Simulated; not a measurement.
**Molecular dynamics of TiH$_{2}$ClOF$_{3}$ (part 1 of 3)**

System: TiH$_{2}$ClOF$_{3}$.
Method: RHF/def2-SVP.

It belongs to a series of runs on one base structure; here: dynamics from the highest image of the converged band. Figures and captions count atoms from 1; the log counts them from 0 in places.

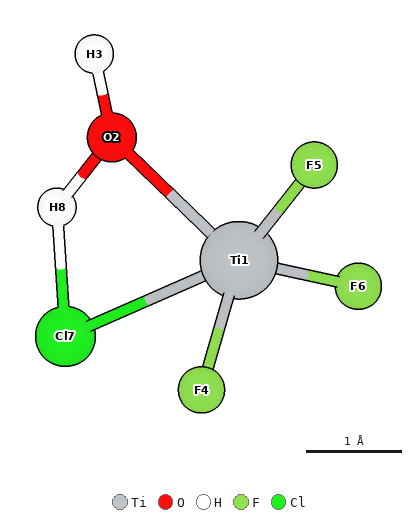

Figure 1. The input geometry (ball-and-stick view, seen at a tilt; atoms are numbered from 1 in the order of the input). Sticks mark near contacts. Bond lengths as drawn: Cl–H 1.50 Å, Cl–Ti 2.72 Å, F–Ti 1.72 Å, H–O 0.95 to 1.25 Å and O–Ti 1.90 Å.

## Input
```yaml
crystal:
  periodic: [false, false, false]
  atoms:
    - { symbol: Ti, position_ang: [0.048272, -0.209479, 0.015253] }
    - { symbol: O, position_ang: [-0.09693, -0.252502, 1.910984] }
    - { symbol: H, position_ang: [-0.547875, 0.279727, 2.553933] }
    - { symbol: F, position_ang: [1.498476, 0.346839, -0.712994] }
    - { symbol: F, position_ang: [-0.959033, 1.174012, -0.143859] }
    - { symbol: F, position_ang: [-0.81355, -1.363938, -0.915262] }
    - { symbol: Cl, position_ang: [1.440704, -2.219425, 1.20119] }
    - { symbol: H, position_ang: [0.641534, -1.254833, 2.023455] }
basis:
  gaussian: { orbitals: def2-SVP }
hamiltonian:
  xc: hf
md:
  timestep: 0.5
  n_steps: 200
  ensemble: nve
  temperature: 100.0
  initial_velocities: maxwell_boltzmann
  seed: 7807
```

Machine: 2 threads of AMD EPYC (Zen 5), 32 GiB of memory available, shared host.

Launched with:
```bash
dft run input.yaml --threads 2 --pin off --max-ram 3072MiB --backend cpu --events-out ev --progress --plain --runs-dir out
```

## The program's output
```
Engine: dft, x86_64-unknown-linux-gnu
Functional definition: HF
  exchange = exact_x
  correlation = 0
1239 factors; integrals over basis functions are off by at most 3.5e-4 eV
mean field evaluation 1: about -45758.3490 eV, gradient 6.6e1 eV
mean field evaluation 2: about -45758.4673 eV, gradient 6.6e1 eV
mean field evaluation 4: about -45767.0542 eV, gradient 4.8e0 eV
mean field evaluation 8: about -45767.1394 eV, gradient 7.9e-1 eV
mean field -45767.14122754 eV, -1681.9114180296 hartree, gradient 2.4e-5 eV, S^2 0.000000; 0 other end points of the search recorded, 0 dependent functions left out
the calculation of the forces begins
reference -45767.14122754 eV, -1681.9114180296 hartree; 38, 38 occupied and 77, 77 virtual orbitals, 1239 factors
md step     0: t =     0.00 fs  T =   100.0 K  F+E_penalty+E_count = -45767.14122754 eV  E_kin = 0.077556 eV  conserved = -45767.06367154 eV  (41 SCF iters)
these checks for a lower state are left out or cut short: starts, cluster_reference, orbital_swaps, neighbouring_geometries, increment
1239 factors; integrals over basis functions are off by at most 3.6e-4 eV
mean field evaluation 16: about -45766.9146 eV, gradient 1.5e0 eV
mean field -45767.14025228 eV, -1681.9113821894 hartree, gradient 1.7e-5 eV, S^2 0.000000; 0 other end points of the search recorded, 0 dependent functions left out
the calculation of the forces begins
reference -45767.14025228 eV, -1681.9113821894 hartree; 38, 38 occupied and 77, 77 virtual orbitals, 1239 factors
md step     1: t =     0.50 fs  T =    98.8 K  F+E_penalty+E_count = -45767.14025228 eV  E_kin = 0.076608 eV  conserved = -45767.06364417 eV  (42 SCF iters)
[... from here on the SCF iterations and repeated set-up lines of each step are left out, up to the last step ...]
md step     2: t =     1.00 fs  T =    95.5 K  F+E_penalty+E_count = -45767.13760964 eV  E_kin = 0.074029 eV  conserved = -45767.06358102 eV  (42 SCF iters)
md step     3: t =     1.50 fs  T =    91.2 K  F+E_penalty+E_count = -45767.13427347 eV  E_kin = 0.070757 eV  conserved = -45767.06351610 eV  (43 SCF iters)
md step     4: t =     2.00 fs  T =    87.4 K  F+E_penalty+E_count = -45767.13125309 eV  E_kin = 0.067773 eV  conserved = -45767.06348030 eV  (42 SCF iters)
md step     5: t =     2.50 fs  T =    84.6 K  F+E_penalty+E_count = -45767.12911015 eV  E_kin = 0.065623 eV  conserved = -45767.06348759 eV  (42 SCF iters)
md step     6: t =     3.00 fs  T =    82.8 K  F+E_penalty+E_count = -45767.12773672 eV  E_kin = 0.064207 eV  conserved = -45767.06353008 eV  (42 SCF iters)
md step     7: t =     3.50 fs  T =    81.1 K  F+E_penalty+E_count = -45767.12647956 eV  E_kin = 0.062898 eV  conserved = -45767.06358117 eV  (42 SCF iters)
md step     8: t =     4.00 fs  T =    78.6 K  F+E_penalty+E_count = -45767.12455770 eV  E_kin = 0.060950 eV  conserved = -45767.06360731 eV  (42 SCF iters)
md step     9: t =     4.50 fs  T =    74.8 K  F+E_penalty+E_count = -45767.12158370 eV  E_kin = 0.057998 eV  conserved = -45767.06358574 eV  (42 SCF iters)
md step    10: t =     5.00 fs  T =    70.1 K  F+E_penalty+E_count = -45767.11790627 eV  E_kin = 0.054385 eV  conserved = -45767.06352123 eV  (42 SCF iters)
md step    11: t =     5.50 fs  T =    65.9 K  F+E_penalty+E_count = -45767.11452424 eV  E_kin = 0.051076 eV  conserved = -45767.06344872 eV  (43 SCF iters)
md step    12: t =     6.00 fs  T =    63.4 K  F+E_penalty+E_count = -45767.11254820 eV  E_kin = 0.049135 eV  conserved = -45767.06341306 eV  (42 SCF iters)
md step    13: t =     6.50 fs  T =    63.3 K  F+E_penalty+E_count = -45767.11252172 eV  E_kin = 0.049084 eV  conserved = -45767.06343731 eV  (43 SCF iters)
md step    14: t =     7.00 fs  T =    65.2 K  F+E_penalty+E_count = -45767.11407690 eV  E_kin = 0.050572 eV  conserved = -45767.06350455 eV  (42 SCF iters)
md step    15: t =     7.50 fs  T =    67.8 K  F+E_penalty+E_count = -45767.11618842 eV  E_kin = 0.052618 eV  conserved = -45767.06357066 eV  (42 SCF iters)
md step    16: t =     8.00 fs  T =    69.9 K  F+E_penalty+E_count = -45767.11784039 eV  E_kin = 0.054245 eV  conserved = -45767.06359572 eV  (42 SCF iters)
md step    17: t =     8.50 fs  T =    71.0 K  F+E_penalty+E_count = -45767.11863949 eV  E_kin = 0.055072 eV  conserved = -45767.06356784 eV  (42 SCF iters)
md step    18: t =     9.00 fs  T =    71.6 K  F+E_penalty+E_count = -45767.11900873 eV  E_kin = 0.055504 eV  conserved = -45767.06350493 eV  (42 SCF iters)
md step    19: t =     9.50 fs  T =    72.8 K  F+E_penalty+E_count = -45767.11992155 eV  E_kin = 0.056482 eV  conserved = -45767.06343972 eV  (68 SCF iters)
md step    20: t =    10.00 fs  T =    76.1 K  F+E_penalty+E_count = -45767.12239678 eV  E_kin = 0.058995 eV  conserved = -45767.06340139 eV  (42 SCF iters)
md step    21: t =    10.50 fs  T =    82.1 K  F+E_penalty+E_count = -45767.12704174 eV  E_kin = 0.063639 eV  conserved = -45767.06340270 eV  (42 SCF iters)
md step    22: t =    11.00 fs  T =    90.8 K  F+E_penalty+E_count = -45767.13385173 eV  E_kin = 0.070416 eV  conserved = -45767.06343559 eV  (41 SCF iters)
md step    23: t =    11.50 fs  T =   101.7 K  F+E_penalty+E_count = -45767.14234034 eV  E_kin = 0.078865 eV  conserved = -45767.06347528 eV  (42 SCF iters)
md step    24: t =    12.00 fs  T =   114.0 K  F+E_penalty+E_count = -45767.15193302 eV  E_kin = 0.088440 eV  conserved = -45767.06349297 eV  (41 SCF iters)
md step    25: t =    12.50 fs  T =   127.6 K  F+E_penalty+E_count = -45767.16242015 eV  E_kin = 0.098945 eV  conserved = -45767.06347480 eV  (41 SCF iters)
md step    26: t =    13.00 fs  T =   142.8 K  F+E_penalty+E_count = -45767.17417278 eV  E_kin = 0.110734 eV  conserved = -45767.06343891 eV  (42 SCF iters)
md step    27: t =    13.50 fs  T =   160.4 K  F+E_penalty+E_count = -45767.18786744 eV  E_kin = 0.124430 eV  conserved = -45767.06343762 eV  (41 SCF iters)
md step    28: t =    14.00 fs  T =   180.8 K  F+E_penalty+E_count = -45767.20371386 eV  E_kin = 0.140183 eV  conserved = -45767.06353125 eV  (41 SCF iters)
md step    29: t =    14.50 fs  T =   202.2 K  F+E_penalty+E_count = -45767.22057667 eV  E_kin = 0.156831 eV  conserved = -45767.06374578 eV  (41 SCF iters)
md step    30: t =    15.00 fs  T =   221.3 K  F+E_penalty+E_count = -45767.23563661 eV  E_kin = 0.171601 eV  conserved = -45767.06403563 eV  (42 SCF iters)
md step    31: t =    15.50 fs  T =   233.2 K  F+E_penalty+E_count = -45767.24513093 eV  E_kin = 0.180854 eV  conserved = -45767.06427712 eV  (42 SCF iters)
md step    32: t =    16.00 fs  T =   234.6 K  F+E_penalty+E_count = -45767.24622108 eV  E_kin = 0.181911 eV  conserved = -45767.06431029 eV  (42 SCF iters)
md step    33: t =    16.50 fs  T =   226.0 K  F+E_penalty+E_count = -45767.23930397 eV  E_kin = 0.175270 eV  conserved = -45767.06403392 eV  (41 SCF iters)
md step    34: t =    17.00 fs  T =   213.8 K  F+E_penalty+E_count = -45767.22931075 eV  E_kin = 0.165783 eV  conserved = -45767.06352749 eV  (41 SCF iters)
md step    35: t =    17.50 fs  T =   207.9 K  F+E_penalty+E_count = -45767.22429537 eV  E_kin = 0.161213 eV  conserved = -45767.06308257 eV  (41 SCF iters)
md step    36: t =    18.00 fs  T =   216.7 K  F+E_penalty+E_count = -45767.23104984 eV  E_kin = 0.168026 eV  conserved = -45767.06302345 eV  (41 SCF iters)
md step    37: t =    18.50 fs  T =   241.1 K  F+E_penalty+E_count = -45767.25042950 eV  E_kin = 0.187008 eV  conserved = -45767.06342146 eV  (42 SCF iters)
md step    38: t =    19.00 fs  T =   273.8 K  F+E_penalty+E_count = -45767.27638847 eV  E_kin = 0.212371 eV  conserved = -45767.06401733 eV  (41 SCF iters)
md step    39: t =    19.50 fs  T =   303.4 K  F+E_penalty+E_count = -45767.29977931 eV  E_kin = 0.235328 eV  conserved = -45767.06445119 eV  (42 SCF iters)
md step    40: t =    20.00 fs  T =   321.3 K  F+E_penalty+E_count = -45767.31371608 eV  E_kin = 0.249188 eV  conserved = -45767.06452767 eV  (41 SCF iters)
md step    41: t =    20.50 fs  T =   325.4 K  F+E_penalty+E_count = -45767.31666904 eV  E_kin = 0.252392 eV  conserved = -45767.06427726 eV  (41 SCF iters)
md step    42: t =    21.00 fs  T =   320.2 K  F+E_penalty+E_count = -45767.31219816 eV  E_kin = 0.248337 eV  conserved = -45767.06386072 eV  (41 SCF iters)
md step    43: t =    21.50 fs  T =   313.5 K  F+E_penalty+E_count = -45767.30663466 eV  E_kin = 0.243138 eV  conserved = -45767.06349673 eV  (41 SCF iters)
md step    44: t =    22.00 fs  T =   313.2 K  F+E_penalty+E_count = -45767.30614923 eV  E_kin = 0.242914 eV  conserved = -45767.06323474 eV  (41 SCF iters)
md step    45: t =    22.50 fs  T =   324.6 K  F+E_penalty+E_count = -45767.31488834 eV  E_kin = 0.251710 eV  conserved = -45767.06317809 eV  (42 SCF iters)
md step    46: t =    23.00 fs  T =   348.7 K  F+E_penalty+E_count = -45767.33376333 eV  E_kin = 0.270435 eV  conserved = -45767.06332870 eV  (43 SCF iters)
md step    47: t =    23.50 fs  T =   382.7 K  F+E_penalty+E_count = -45767.36042605 eV  E_kin = 0.296776 eV  conserved = -45767.06364998 eV  (41 SCF iters)
md step    48: t =    24.00 fs  T =   420.1 K  F+E_penalty+E_count = -45767.38987498 eV  E_kin = 0.325794 eV  conserved = -45767.06408088 eV  (41 SCF iters)
md step    49: t =    24.50 fs  T =   452.6 K  F+E_penalty+E_count = -45767.41552395 eV  E_kin = 0.351001 eV  conserved = -45767.06452324 eV  (42 SCF iters)
md step    50: t =    25.00 fs  T =   472.0 K  F+E_penalty+E_count = -45767.43087756 eV  E_kin = 0.366060 eV  conserved = -45767.06481721 eV  (42 SCF iters)
md step    51: t =    25.50 fs  T =   473.6 K  F+E_penalty+E_count = -45767.43206461 eV  E_kin = 0.367300 eV  conserved = -45767.06476502 eV  (42 SCF iters)
md step    52: t =    26.00 fs  T =   459.6 K  F+E_penalty+E_count = -45767.42067412 eV  E_kin = 0.356444 eV  conserved = -45767.06423028 eV  (69 SCF iters)
md step    53: t =    26.50 fs  T =   440.4 K  F+E_penalty+E_count = -45767.40502151 eV  E_kin = 0.341534 eV  conserved = -45767.06348772 eV  (41 SCF iters)
md step    54: t =    27.00 fs  T =   430.2 K  F+E_penalty+E_count = -45767.39660477 eV  E_kin = 0.333616 eV  conserved = -45767.06298904 eV  (42 SCF iters)
md step    55: t =    27.50 fs  T =   438.2 K  F+E_penalty+E_count = -45767.40294216 eV  E_kin = 0.339812 eV  conserved = -45767.06313017 eV  (43 SCF iters)
md step    56: t =    28.00 fs  T =   461.7 K  F+E_penalty+E_count = -45767.42186853 eV  E_kin = 0.358077 eV  conserved = -45767.06379167 eV  (42 SCF iters)
md step    57: t =    28.50 fs  T =   488.5 K  F+E_penalty+E_count = -45767.44331397 eV  E_kin = 0.378867 eV  conserved = -45767.06444728 eV  (42 SCF iters)
md step    58: t =    29.00 fs  T =   505.8 K  F+E_penalty+E_count = -45767.45698590 eV  E_kin = 0.392311 eV  conserved = -45767.06467463 eV  (41 SCF iters)
md step    59: t =    29.50 fs  T =   508.5 K  F+E_penalty+E_count = -45767.45878581 eV  E_kin = 0.394338 eV  conserved = -45767.06444746 eV  (42 SCF iters)
md step    60: t =    30.00 fs  T =   499.7 K  F+E_penalty+E_count = -45767.45159984 eV  E_kin = 0.387555 eV  conserved = -45767.06404503 eV  (42 SCF iters)
md step    61: t =    30.50 fs  T =   487.6 K  F+E_penalty+E_count = -45767.44176899 eV  E_kin = 0.378135 eV  conserved = -45767.06363443 eV  (42 SCF iters)
md step    62: t =    31.00 fs  T =   480.0 K  F+E_penalty+E_count = -45767.43561149 eV  E_kin = 0.372247 eV  conserved = -45767.06336480 eV  (43 SCF iters)
md step    63: t =    31.50 fs  T =   482.4 K  F+E_penalty+E_count = -45767.43738920 eV  E_kin = 0.374148 eV  conserved = -45767.06324123 eV  (43 SCF iters)
md step    64: t =    32.00 fs  T =   497.5 K  F+E_penalty+E_count = -45767.44906810 eV  E_kin = 0.385817 eV  conserved = -45767.06325131 eV  (43 SCF iters)
md step    65: t =    32.50 fs  T =   524.8 K  F+E_penalty+E_count = -45767.47042746 eV  E_kin = 0.407014 eV  conserved = -45767.06341329 eV  (43 SCF iters)
md step    66: t =    33.00 fs  T =   561.0 K  F+E_penalty+E_count = -45767.49884077 eV  E_kin = 0.435088 eV  conserved = -45767.06375319 eV  (42 SCF iters)
md step    67: t =    33.50 fs  T =   599.3 K  F+E_penalty+E_count = -45767.52905429 eV  E_kin = 0.464823 eV  conserved = -45767.06423095 eV  (42 SCF iters)
md step    68: t =    34.00 fs  T =   631.0 K  F+E_penalty+E_count = -45767.55401232 eV  E_kin = 0.489340 eV  conserved = -45767.06467256 eV  (42 SCF iters)
md step    69: t =    34.50 fs  T =   648.4 K  F+E_penalty+E_count = -45767.56763253 eV  E_kin = 0.502839 eV  conserved = -45767.06479327 eV  (41 SCF iters)
md step    70: t =    35.00 fs  T =   650.6 K  F+E_penalty+E_count = -45767.56899023 eV  E_kin = 0.504595 eV  conserved = -45767.06439573 eV  (41 SCF iters)
md step    71: t =    35.50 fs  T =   646.2 K  F+E_penalty+E_count = -45767.56484950 eV  E_kin = 0.501183 eV  conserved = -45767.06366671 eV  (42 SCF iters)
md step    72: t =    36.00 fs  T =   648.9 K  F+E_penalty+E_count = -45767.56647374 eV  E_kin = 0.503286 eV  conserved = -45767.06318824 eV  (42 SCF iters)
md step    73: t =    36.50 fs  T =   667.5 K  F+E_penalty+E_count = -45767.58106497 eV  E_kin = 0.517662 eV  conserved = -45767.06340337 eV  (42 SCF iters)
md step    74: t =    37.00 fs  T =   698.0 K  F+E_penalty+E_count = -45767.60547371 eV  E_kin = 0.541364 eV  conserved = -45767.06411016 eV  (42 SCF iters)
md step    75: t =    37.50 fs  T =   727.7 K  F+E_penalty+E_count = -45767.62905526 eV  E_kin = 0.564340 eV  conserved = -45767.06471544 eV  (42 SCF iters)
md step    76: t =    38.00 fs  T =   744.5 K  F+E_penalty+E_count = -45767.64225127 eV  E_kin = 0.577392 eV  conserved = -45767.06485884 eV  (42 SCF iters)
md step    77: t =    38.50 fs  T =   744.8 K  F+E_penalty+E_count = -45767.64222406 eV  E_kin = 0.577633 eV  conserved = -45767.06459121 eV  (42 SCF iters)
md step    78: t =    39.00 fs  T =   733.0 K  F+E_penalty+E_count = -45767.63257551 eV  E_kin = 0.568447 eV  conserved = -45767.06412803 eV  (42 SCF iters)
md step    79: t =    39.50 fs  T =   717.7 K  F+E_penalty+E_count = -45767.62026158 eV  E_kin = 0.556613 eV  conserved = -45767.06364873 eV  (42 SCF iters)
md step    80: t =    40.00 fs  T =   708.4 K  F+E_penalty+E_count = -45767.61270994 eV  E_kin = 0.549432 eV  conserved = -45767.06327829 eV  (43 SCF iters)
md step    81: t =    40.50 fs  T =   712.5 K  F+E_penalty+E_count = -45767.61568179 eV  E_kin = 0.552557 eV  conserved = -45767.06312479 eV  (43 SCF iters)
md step    82: t =    41.00 fs  T =   732.7 K  F+E_penalty+E_count = -45767.63149499 eV  E_kin = 0.568222 eV  conserved = -45767.06327277 eV  (43 SCF iters)
md step    83: t =    41.50 fs  T =   765.9 K  F+E_penalty+E_count = -45767.65776217 eV  E_kin = 0.594035 eV  conserved = -45767.06372739 eV  (43 SCF iters)
md step    84: t =    42.00 fs  T =   803.5 K  F+E_penalty+E_count = -45767.68747498 eV  E_kin = 0.623127 eV  conserved = -45767.06434812 eV  (42 SCF iters)
md step    85: t =    42.50 fs  T =   833.7 K  F+E_penalty+E_count = -45767.71139585 eV  E_kin = 0.646572 eV  conserved = -45767.06482389 eV  (72 SCF iters)
md step    86: t =    43.00 fs  T =   848.6 K  F+E_penalty+E_count = -45767.72291458 eV  E_kin = 0.658121 eV  conserved = -45767.06479341 eV  (42 SCF iters)
md step    87: t =    43.50 fs  T =   849.9 K  F+E_penalty+E_count = -45767.72329303 eV  E_kin = 0.659134 eV  conserved = -45767.06415937 eV  (43 SCF iters)
md step    88: t =    44.00 fs  T =   850.1 K  F+E_penalty+E_count = -45767.72263100 eV  E_kin = 0.659275 eV  conserved = -45767.06335611 eV  (43 SCF iters)
md step    89: t =    44.50 fs  T =   863.9 K  F+E_penalty+E_count = -45767.73309930 eV  E_kin = 0.670044 eV  conserved = -45767.06305495 eV  (44 SCF iters)
md step    90: t =    45.00 fs  T =   896.5 K  F+E_penalty+E_count = -45767.75887774 eV  E_kin = 0.695326 eV  conserved = -45767.06355126 eV  (43 SCF iters)
md step    91: t =    45.50 fs  T =   938.9 K  F+E_penalty+E_count = -45767.79252770 eV  E_kin = 0.728179 eV  conserved = -45767.06434872 eV  (43 SCF iters)
md step    92: t =    46.00 fs  T =   975.9 K  F+E_penalty+E_count = -45767.82172441 eV  E_kin = 0.756871 eV  conserved = -45767.06485327 eV  (42 SCF iters)
md step    93: t =    46.50 fs  T =   997.0 K  F+E_penalty+E_count = -45767.83806914 eV  E_kin = 0.773200 eV  conserved = -45767.06486864 eV  (43 SCF iters)
md step    94: t =    47.00 fs  T =  1000.6 K  F+E_penalty+E_count = -45767.84054618 eV  E_kin = 0.776014 eV  conserved = -45767.06453179 eV  (42 SCF iters)
md step    95: t =    47.50 fs  T =   992.6 K  F+E_penalty+E_count = -45767.83388242 eV  E_kin = 0.769836 eV  conserved = -45767.06404655 eV  (42 SCF iters)
md step    96: t =    48.00 fs  T =   982.4 K  F+E_penalty+E_count = -45767.82545584 eV  E_kin = 0.761879 eV  conserved = -45767.06357701 eV  (44 SCF iters)
md step    97: t =    48.50 fs  T =   979.1 K  F+E_penalty+E_count = -45767.82257347 eV  E_kin = 0.759314 eV  conserved = -45767.06325934 eV  (43 SCF iters)
md step    98: t =    49.00 fs  T =   988.9 K  F+E_penalty+E_count = -45767.83018687 eV  E_kin = 0.766979 eV  conserved = -45767.06320789 eV  (43 SCF iters)
md step    99: t =    49.50 fs  T =  1012.9 K  F+E_penalty+E_count = -45767.84906975 eV  E_kin = 0.785593 eV  conserved = -45767.06347698 eV  (43 SCF iters)
md step   100: t =    50.00 fs  T =  1045.8 K  F+E_penalty+E_count = -45767.87505349 eV  E_kin = 0.811051 eV  conserved = -45767.06400261 eV  (42 SCF iters)
md step   101: t =    50.50 fs  T =  1077.5 K  F+E_penalty+E_count = -45767.90020036 eV  E_kin = 0.835643 eV  conserved = -45767.06455771 eV  (42 SCF iters)
md step   102: t =    51.00 fs  T =  1098.1 K  F+E_penalty+E_count = -45767.91645963 eV  E_kin = 0.851664 eV  conserved = -45767.06479583 eV  (42 SCF iters)
md step   103: t =    51.50 fs  T =  1104.3 K  F+E_penalty+E_count = -45767.92092473 eV  E_kin = 0.856425 eV  conserved = -45767.06449958 eV  (42 SCF iters)
md step   104: t =    52.00 fs  T =  1102.9 K  F+E_penalty+E_count = -45767.91910156 eV  E_kin = 0.855336 eV  conserved = -45767.06376574 eV  (42 SCF iters)
md step   105: t =    52.50 fs  T =  1107.8 K  F+E_penalty+E_count = -45767.92235339 eV  E_kin = 0.859148 eV  conserved = -45767.06320565 eV  (42 SCF iters)
md step   106: t =    53.00 fs  T =  1129.4 K  F+E_penalty+E_count = -45767.93920212 eV  E_kin = 0.875910 eV  conserved = -45767.06329172 eV  (42 SCF iters)
```

Cost: the run behind this (8 atoms in its input) took 3 min of wall time on 2 threads of AMD EPYC 9R45 (Zen 5). The machine was shared, and the program was a development build.
